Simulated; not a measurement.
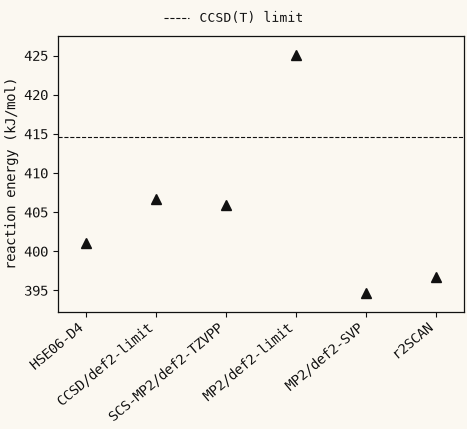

Electronic reaction energy of AlNH₃SF ([NH2][Al]([F])[SH]) → AlNH₂F ([NH2][Al][F]) [doublet] + HS ([SH]) [doublet] (SMILES in brackets) at several levels (functionals in def2-TZVPP unless a basis is named), isolated molecules at PBE0-D4 triple-zeta geometries, minima by their frequencies, no zero-point or thermal terms. The line is frozen-core CCSD(T) at the basis limit (MP2 extrapolated from triple and quadruple zeta, plus CCSD(T) less MP2 in a smaller set). No dispersion term is added to r2SCAN. The distance of SCS-MP2/def2-TZVPP and MP2/def2-SVP to the limit includes basis error. The limit lies 13.5 kJ/mol from CCSD(T)/def2-TZVPP, so the line itself is uncertain by a part of that.

**Which level comes closest to the line (CCSD(T) limit), and which misses most?**

Closest CCSD/def2-limit (406.6 kJ/mol), against 414.6 kJ/mol; farthest MP2/def2-SVP (394.7 kJ/mol).

**What do zero-point energy and temperature add?**

Zero-point change −11.4 kJ/mol; at 298.15 K and 1 bar the CCSD(T) limit plus thermal terms gives an enthalpy of reaction of 406.6 and a free energy of 361.3 kJ/mol (harmonic PBE0-D4 modes, ideal gas).
